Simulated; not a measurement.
## What other settings do to the phonons of BiP (model cell, started as zinc blende)

Which inputs matter for the phonons of BiP (model cell, started as zinc blende), and which break the run?

Program: an electronic-structure code. Level of theory: DFT r2SCAN, scalar-relativistic, plane waves, PAW. Results are calculated unless marked as measured.

The structure was built from a prototype and need not be the compound's stable phase.

## 1. Starting point

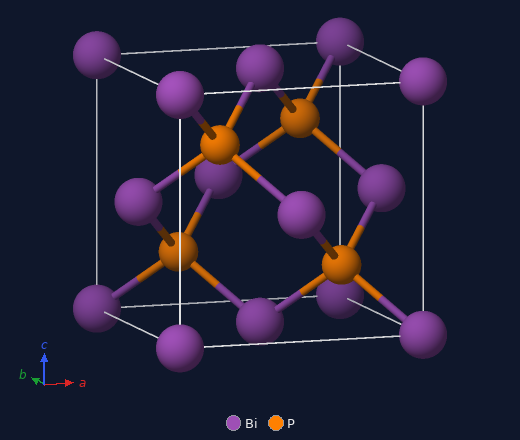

The starting structure, seen slightly off an axis (bismuth purple, phosphorus orange). This picture shows the conventional cell, with its axes. Bonds to atoms that aren't drawn are left out. Some periodic images of atoms are drawn too.

## 2. Modes at Γ

The cell comes from relaxations at this level that are not shown. The zone centre comes first: it holds the modes that light can see, as far as symmetry allows. No field response is asked, since the mesh shows no gap.

The input, input.yaml:

```yaml
crystal:
  lattice:
    - [0.0, 3.2326122068, 3.2326122068]
    - [3.2326122068, 0.0, 3.2326122068]
    - [3.2326122068, 3.2326122068, 0.0]
  atoms:
    - { symbol: Bi, position: [0.0, 0.0, 0.0] }
    - { symbol: P, position: [0.25, 0.25, 0.25] }
kpoints:
  mp_grid: { grid: [12, 12, 12] }
hamiltonian:
  xc: r2scan
scf:
  occupations: { method: methfessel_paxton, width: 0.2 }
output:
  eigenvalues: true
phonons:
  method: dfpt
```

The run is started by

```bash
dft run input.yaml --threads 4 --pin off --max-ram 7168MiB --backend cpu --events-out ev --progress --plain --runs-dir out
```

Numbers of over 12 decimals in the logs are rounded to 6 here.

The program printed:

```text
Engine: dft, aarch64-unknown-linux-gnu
Pseudopotentials: kind: paw
Pseudopotential: Bi, paw, valence charge 15, recommended cutoff 500 eV (meta_gga), Bi.paw
Pseudopotential: P, paw, valence charge 5, recommended cutoff 500 eV (meta_gga), P.paw
Functional definition: r2SCAN
  parameter k0 = 0.174
  parameter k1 = 0.065
  parameter a1 = 4.9479
  exchange = r2scan_x(k0 = k0, k1 = k1, a1 = a1)
  correlation = r2scan_c
Crystal: 2 atoms, lattice volume = 67.560 Å³
Basis set: ecut = 500 eV, 1687 PW (Γ), exchange–correlation on 180×180×180 points (125 copies of the dense FFT grid, shifted against one another)
Bands: 14, of which v1, the nominal top of the filled ones, is band 10 counted from 1 (9 counted from 0)
Symmetry: 24 space group operations
k-points: 280 of 1728 (irreducible under 4 space group operations, time reversal used)
Non-local potential: Bi, projectors of the file, l = 0: 2, l = 1: 2, l = 2: 2, l = 3: 2
Non-local potential: P, projectors of the file, l = 0: 2, l = 1: 2, l = 2: 2
PAW form: soft (Blöchl's): semilocal exchange-correlation on the pseudo side does not see the compensation charge
PAW frozen core: Bi, regenerated for the run's functional (the file was generated under x = pbe(κ = 0.804, μ = 0.219515), c = pbe(β = 0.066725))
PAW frozen core: P, regenerated for the run's functional (the file was generated under x = pbe(κ = 0.804, μ = 0.219515), c = pbe(β = 0.066725))
PAW one-centre angular grid: Bi, 590 points (default); XC on 160 Gauss nodes
PAW one-centre angular grid: P, 302 points (default); XC on 160 Gauss nodes
Initial density: superposition of atomic densities (neutral atoms: chi_scale 0, normalization atom), corrected by the library's trained network
Initial wavefunctions: pseudopotential atomic-orbital guess
Functional: x = r2scan, c = r2scan; τ floored in thin density (d = 2e-4 eV/Å³)
SCF iter   1: F=—  HF=-13169.388003 eV  |F-HF|=—  |Δ(HF+E_count)|=         —  Δρ=2.93e-3  dr2=5.09e-3  dr2_τ=2.65e-3  ethr=1.77e-3  ⟨swp⟩=5.4  Hψ=22736  notcnv=0
preconditioner: auto → Kerker (q_TF=auto, 2.227 Å⁻¹)  [metal: Δε(μ)=0.046 eV  Ē_g=9.311 eV  σ=0.200 eV  W_gap=0.19  n_scr=14 (ndim 8)  ℏωp=14.3 eV  f_vac=0.025  D(μ)=0.89/eV (n_scr^D=0)]
SCF iter   2: F=—  HF=-13169.391883 eV  |F-HF|=—  |Δ(HF+E_count)|=   3.88e-3  S|Δr|=    0.00e0  Δρ=1.73e-3  dr2=1.94e-3  dr2_τ=7.85e-5  ethr=2.55e-5  ⟨swp⟩=2.7  Hψ=9298  notcnv=0
SCF iter   3: F=—  HF=-13169.391999 eV  |F-HF|=—  |Δ(HF+E_count)|=   1.16e-4  S|Δr|=    0.00e0  Δρ=2.75e-4  dr2=1.03e-4  dr2_τ=2.61e-6  ethr=9.71e-6  ⟨swp⟩=2.2  Hψ=5643  notcnv=0
SCF iter   4: F=—  HF=-13169.392026 eV  |F-HF|=—  |Δ(HF+E_count)|=   2.77e-5  S|Δr|=    0.00e0  Δρ=1.19e-4  dr2=1.58e-5  dr2_τ=1.87e-7  ethr=5.15e-7  ⟨swp⟩=2.0  Hψ=4901  notcnv=0
SCF iter   5: F=—  HF=-13169.392027 eV  |F-HF|=—  |Δ(HF+E_count)|=   4.23e-7  S|Δr|=    0.00e0  Δρ=3.58e-5  dr2=2.00e-6  dr2_τ=6.84e-8  ethr=7.89e-8  ⟨swp⟩=2.0  Hψ=4897  notcnv=0
SCF iter   6: F=—  HF=-13169.392036 eV  |F-HF|=—  |Δ(HF+E_count)|=   8.98e-6  S|Δr|=    0.00e0  Δρ=1.45e-5  dr2=1.93e-7  dr2_τ=7.73e-9  ethr=9.99e-9  ⟨swp⟩=2.0  Hψ=4927  notcnv=0
SCF iter   7: F=—  HF=-13169.392036 eV  |F-HF|=—  |Δ(HF+E_count)|=   1.12e-7  S|Δr|=    0.00e0  Δρ=3.74e-6  dr2=9.92e-9  dr2_τ=4.61e-10  ethr=9.65e-10  ⟨swp⟩=3.0  Hψ=8121  notcnv=0
SCF iter   8: F=—  HF=-13169.392036 eV  |F-HF|=—  |Δ(HF+E_count)|=   1.11e-8  S|Δr|=    0.00e0  Δρ=9.11e-7  dr2=6.97e-10  dr2_τ=9.52e-12  ethr=4.96e-11  ⟨swp⟩=2.1  Hψ=5406  notcnv=0
SCF iter   9: F=—  HF=-13169.392036 eV  |F-HF|=—  |Δ(HF+E_count)|=  3.20e-10  S|Δr|=    0.00e0  Δρ=2.03e-7  dr2=6.79e-11  dr2_τ=2.99e-13  ethr=3.49e-12  ⟨swp⟩=2.0  Hψ=5114  notcnv=0
SCF iter  10: F=-13169.392036 eV  HF=-13169.392036 eV  |F-HF|=3.64e-12  |Δ(HF+E_count)|=  9.64e-11  S|Δr|=    0.00e0  Δρ=7.36e-8  dr2=7.11e-12  dr2_τ=7.25e-14  ethr=1.00e-12  ⟨swp⟩=8.7  Hψ=25393  notcnv=0
SCF 1 converged in 10 iterations: F = -13169.392036 eV  dr2 = 7.11e-12
  Residual-converged pass: ⟨swp⟩=1.1  Hψ=5078  notcnv=0  max |occ|·‖R‖ = 7.1e-9 eV (tolerance 1.0e-8 eV)  dr2=7.11e-12  dr2_τ=7.25e-14  dr2_onsite=7.34e-14  max |Δocc| = 2.1e-10
  greatest PAW one-centre occupation: 0.986 electrons in one spin orbital (limit 2), on the Bi atom at site 0 (counted from 0), in its partial waves of l = 2
DFPT response loops at Γ: preconditioner auto → Kerker (q_TF=auto, 2.227 Å⁻¹) (partly filled bands, converged f_vac=0.034); β = 1.00, the filter's whole step (`scf.mixing.beta` (0.50) is not read by the response loops under this deck's `scf.mixing.preconditioner`; to damp them name `kerker` or `kerker_dos`, under which they read `scf.mixing.beta`, and type it under 1.00, their step now; both keys bind the ground state too); Broyden in place of MSR1
SCF converged after 10 iterations
Stability not checked: this state was not tested for a lower state beside it, because cold or Methfessel-Paxton smearing, or corrected tetrahedra, fill the levels in a way that the test cannot read (fill_not_monotonic; see scf.lower_state_search)
Free energy (F): -13169.392036 eV
Harris-Foulkes:  -13169.392036 eV  (|F-HF|=3.64e-12)
Internal energy: -13169.391040 eV  (E = F + TS)
E sigma→0 (E₀):  -13169.391787 eV
Entropy (-TS):   -0.000996 eV (-0.498 meV/atom)
Fermi energy:    6.391544 eV
--- Per-component energies (eV) ---
  E_band       = -170.768719
  E_kinetic    = 367.891734
  E_local      = -1897.622096  (includes V_loc(G=0)·N_el)
  E_nonlocal   = 595.585310
  E_hartree    = 636.102048
  E_xc         = -197.885979
  E_vxc        = -219.901156  (∫ρ·V_xc dr)
  E_paw        = -11263.836356  (= ΣΔE_a)
  E_vpaw       = -302.872219  (= ΣTr[D̂ρ^β])
  E_aug_tail   = -0.000264  (compensation charges beyond the density's cutoff)
  E_vtau       = 13.945823  (kinetic-family band-sum trace: ∫τ·v_τ [+ j·A + Jᵃ·Aᵃ] dr)
  E_ewald      = -1410.410141
  E_core_change = 0.784705  (= ΣΔE_core)
  E_smearing   = -0.000996  (= −TS)
  E_closure    = 0.000000  (closes the sum)
  Σ components = -13169.392036   (vs F -13169.392036, Δ=0.00e0)
--- Band table (eV; the first three rows and the last of 280) ---
  k-point 0: bands = [... 6 lower, 0.1073, 4.4399, 4.4399, 4.4399, 7.2908, 7.2908, 7.2908, 10.8946]
  k-point 1: bands = [... 6 lower, -0.1240, 4.3529, 4.3529, 4.4394, 7.3867, 7.4155, 7.4155, 11.2204]
  k-point 2: bands = [... 6 lower, -0.7112, 4.1459, 4.1459, 4.3591, 7.7153, 7.7153, 7.7796, 11.9679]
  k-point 279: bands = [... 6 lower, -4.0964, 2.1252, 2.1946, 6.7738, 8.0444, 8.9089, 10.1287, 12.7415]
--- Phonons (Γ-DFPT): 2 representative perturbations + reference, on 280 of 1728 k-points (Σ response iterations 15) ---
  k mesh reduced under 4 symmetry operations, with k and −k counted as one. Each operation leaves every solved perturbation unchanged. A smaller set is not considered because the functional reads the kinetic-energy density
  ASR residual: 1.084e-4 → 0.000e0 eV/Å²; symmetrization residual: 6.276e-6 eV/Å²
  ASR residual per site (eV/Å²): 3.34e-5 1.08e-4
  Γ frequencies (cm⁻¹): 0.00 0.00 0.00 217.53 217.53 217.53
  non-analytic LO–TO correction: not included (Born effective charges unavailable; polar crystals: no LO–TO splitting at Γ)
```

The job ended after 77 s (4 threads of Arm Neoverse V2, shared host; peak memory 2.5 GiB; 5 min of CPU time).

Numbers from this step:

* volume per atom: 33.78 Å³
* gap on the k-mesh: 0 eV
* sum-rule residual before enforcement: 1.08e-4 eV/Å²
* point group: -43m
* highest optical mode at the zone centre (no LO-TO term): 217.5 cm⁻¹
* lowest optical zone-centre mode: 217.5 cm⁻¹

Patterns of degenerate modes are one choice out of their space. Modes at Γ, with each element's share of the kinetic energy:

```csv
mode,frequency (cm⁻¹),symmetry,Bi %,P %
1,0.0,acoustic,87,13
2,0.0,acoustic,87,13
3,0.0,acoustic,87,13
4,217.5,T2,13,87
5,217.5,T2,13,87
6,217.5,T2,13,87
```

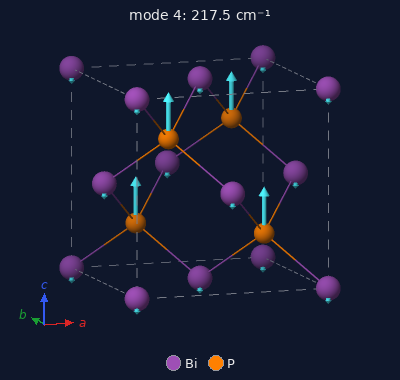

Displacement patterns of mode 4 at Γ; arrows are exaggerated. Bonds to atoms that aren't drawn are left out. Some periodic images of atoms are drawn too.

Before it was imposed, the acoustic sum rule was missed by 1.1e-4 eV/Å². Small misses are needed for a sound result but don't prove that mesh and cutoff are converged. The lowest optical mode is real, 218 cm⁻¹.

## 3. Phonons on a q mesh

Stability and thermal properties need the whole zone. Linear response on a 2×2×2 q mesh gives force constants as far as a supercell of that size would.

input.yaml, as its differences from that of step 2:

```diff
@@ -18 +18,8 @@
   method: dfpt
+  qmesh: [2, 2, 2]
+  temperatures: { t_max: 1000, t_step: 50 }
+  qpath:
+    path:
+      - [[0.0, 0.0, 0.0], [-0.5, -0.5, 0.0], [-0.375, -0.375, 0.25]]
+      - [[-0.375, 0.0, 0.375], [0.0, 0.0, 0.0], [0.0, 0.0, 0.5], [-0.5, -0.25, 0.25], [-0.5, -0.5, 0.0]]
+    npoints: 10
```

The program printed:

```text
Warning: phonons: the dynamical matrix that this run interpolates holds no multipole term above the dipole-dipole one, and a site of this crystal is no centre of inversion, so its interpolated transverse optical and acoustic branches and sound speeds can stay off near Gamma, and the density of states and the thermodynamics with them. What a run solves at a wave vector of phonons.qpoints, Gamma apart, where the deck admits one, is free of this, and under fd what a larger phonons.supercell samples
[...]
Crystal: 2 atoms, lattice volume = 67.560 Å³
Basis set: ecut = 500 eV, 1687 PW (Γ), exchange–correlation on 180×180×180 points (125 copies of the dense FFT grid, shifted against one another)
Bands: 14, of which v1, the nominal top of the filled ones, is band 10 counted from 1 (9 counted from 0)
Symmetry: 24 space group operations
k-points: 280 of 1728 (irreducible under 4 space group operations, time reversal used)
[...]
SCF iter   1: F=—  HF=-13169.388003 eV  |F-HF|=—  |Δ(HF+E_count)|=         —  Δρ=2.93e-3  dr2=5.09e-3  dr2_τ=2.65e-3  ethr=1.77e-3  ⟨swp⟩=5.4  Hψ=22736  notcnv=0
[...]
SCF iter  10: F=-13169.392036 eV  HF=-13169.392036 eV  |F-HF|=3.64e-12  |Δ(HF+E_count)|=  9.64e-11  S|Δr|=    0.00e0  Δρ=7.36e-8  dr2=7.11e-12  dr2_τ=7.25e-14  ethr=1.00e-12  ⟨swp⟩=8.7  Hψ=25393  notcnv=0
SCF 1 converged in 10 iterations: F = -13169.392036 eV  dr2 = 7.11e-12
[...]
Basis set: ecut = 500 eV, 1687 PW (Γ), exchange–correlation on 144×144×144 points (64 copies of the dense FFT grid, shifted against one another)
k-points: 72 of 1728 (time reversal used)
[...]
iter 1 solved again at ethr=4.96e-8 eV; its pass at ethr=3.10e-3 eV (dr2=9.93e-6 eV) is discarded
SCF iter   1: F=—  HF=-13169.392039 eV  |F-HF|=—  |Δ(HF+E_count)|=         —  Δρ=2.38e-7  dr2=5.16e-11  dr2_τ=4.76e-12  ethr=4.96e-8  ⟨swp⟩=5.0  Hψ=9691  notcnv=0
eigensolver tolerance schedule: the retry pair's looser diagonalisation over-reported the residual by 192353.12 of it (diagonalisation noise at an unbounded share of the residual, at the tolerance the schedule requests for it); recorded, not acted on — ethr = c·dr2/N_el stays at c = 1.0e-1
[...]
SCF iter   2: F=—  HF=-13169.392036 eV  |F-HF|=—  |Δ(HF+E_count)|=   3.31e-6  S|Δr|=    0.00e0  Δρ=1.06e-7  dr2=5.02e-12  dr2_τ=5.56e-12  ethr=1.00e-12  ⟨swp⟩=5.0  Hψ=6334  notcnv=0
SCF iter   3: F=-13169.392036 eV  HF=-13169.392036 eV  |F-HF|=7.28e-12  |Δ(HF+E_count)|=  2.18e-11  S|Δr|=    0.00e0  Δρ=7.30e-8  dr2=2.68e-12  dr2_τ=1.39e-13  ethr=1.00e-12  ⟨swp⟩=1.1  Hψ=2309  notcnv=0
SCF 2 converged in 3 iterations: F = -13169.392036 eV  dr2 = 2.68e-12
phonons: the bands overlap, so this run is a metal and interpolates without the dipole-dipole term. If the crystal is really an insulator or semiconductor, its LO-TO splitting is missing
[...]
NSCF: frozen V_eff on 72 k-points
WARN: eigensolver did not converge in 32 slots of this pass, the one above among them; of largest residual over every band (k=15): 1 band(s) unlocked (lowest unlocked band 13, counted from 0; max residual 1.88e-1 eV among the unlocked bands, 1.88e-1 eV over every band); of lowest unlocked band (k=2): band 13
[...]
SCF converged after 10 iterations
[...]
Free energy (F): -13169.392036 eV
[...]
Internal energy: -13169.391040 eV  (E = F + TS)
E sigma→0 (E₀):  -13169.391787 eV
Entropy (-TS):   -0.000996 eV (-0.498 meV/atom)
Fermi energy:    6.391544 eV
[...]
--- Band table (eV; the first three rows and the last of 280) ---
  k-point 0: bands = [... 6 lower, 0.1073, 4.4399, 4.4399, 4.4399, 7.2908, 7.2908, 7.2908, 10.8946]
  k-point 1: bands = [... 6 lower, -0.1240, 4.3529, 4.3529, 4.4394, 7.3867, 7.4155, 7.4155, 11.2204]
  k-point 2: bands = [... 6 lower, -0.7112, 4.1459, 4.1459, 4.3591, 7.7153, 7.7153, 7.7796, 11.9679]
  k-point 279: bands = [... 6 lower, -4.0964, 2.1252, 2.1946, 6.7738, 8.0444, 8.9089, 10.1287, 12.7415]
[...]
ASR residual: 1.084e-4 → 0.000e0 eV/Å²; symmetrization residual: 6.276e-6 eV/Å²
  ASR residual per site (eV/Å²): 3.34e-5 1.08e-4
  Γ frequencies (cm⁻¹): 0.00 0.00 0.00 217.53 217.53 217.53
--- Phonons (arbitrary-q DFPT): 3 irreducible q on the 2×2×2 mesh ---
  q = [0.0000, 0.0000, 0.0000] (star 1, of the zone-centre solve; hermiticity 2.67e-6, symmetrization 1.28e-13): 0.00 0.00 0.00 217.53 217.53 217.53
  q = [0.0000, 0.0000, -0.5000] (star 4, 2 solved perturbations on 476 of 1728 k-point pairs; hermiticity 1.87e-6, symmetrization 2.53e-13): 6.83 6.83 82.75 190.65 190.65 190.76
  q = [0.0000, -0.5000, -0.5000] (star 3, 4 solved perturbations in 886 linear systems a pass and spin channel, the states on 280 of 1728 k-point pairs; hermiticity 1.05e-5, symmetrization 6.47e-13): -56.73 -56.73 64.24 74.37 74.37 221.97
  sum rule: each row above includes the acoustic sum rule's correction from the zone centre's row sums; it moved no ω² by more than (0.98 cm⁻¹)²
  mesh force constants: q→R imaginary residual 1.09e-17; ASR residual 1.084e-4 → 0.000e0 eV/Å²; symmetrization residual 3.553e-15 eV/Å²
  interpolated dispersion: 62 rows × 6 modes
  density of states and harmonic sums: on the 18×18×18 q-mesh, interpolated from the force constants of a 2×2×2 supercell (no non-analytic term)
  largest difference from the sums on the solved wave vectors: F 1.10e-1 eV, S 1.15e-4 and C_V 1.33e-5 eV/K
  zero-point energy: 0.037866 eV/cell   skipped modes (ω ≤ 0): 214, of them read as no rigid motion or as one in doubt: 211 (1.070e0 modes/cell left out, lowest -59.45 cm⁻¹)   left out of the sums: 1.78e-1 of the cell's modes: C_V's classical limit lies that fraction below 3 k_B per atom; for a crystal, a wire or a layer, F and S can be off by more, and a phonons.interpolated_qmesh denser along its periods is the remedy for the sampling
```

Elapsed: 5.3 min, on 4 threads; peak memory 3 GiB; 21 min of CPU time.

This step gave:

* lowest frequency on the path: -59.47 cm⁻¹
* highest frequency on the path or at a solved wavevector: 226.2 cm⁻¹
* lowest mode on the q mesh (acoustic modes at Γ apart): -56.73 cm⁻¹

Frequencies (cm⁻¹) solved at each irreducible wavevector; negative means imaginary. Frequencies by wavevector, by row:

```csv
q in reciprocal lattice units,star,mode 1,mode 2,mode 3,mode 4,mode 5,mode 6
0 0 0,1,0,0,0,217.5,217.5,217.5
0 0 -0.5,4,6.8,6.8,82.8,190.7,190.7,190.8
0 -0.5 -0.5,3,-56.7,-56.7,64.2,74.4,74.4,222
```

Symmetry leaves 3 wavevectors to solve. The lowest mode among them, the acoustic zeros apart, lies at q = (0, -0.5, -0.5) and is imaginary, 56.7i cm⁻¹, so the energy falls along it.

[end of part 1 of 2]

[Logs are printed without paths, hosts, clocks, repeated set-up lines and the standing remarks that a program may print on its own settings, such as how far it seeks lower states.]

[Hosts, paths, dates, database ids (printed as entryN), source tags and the programs' standing remarks are cut or masked in the printed files.]
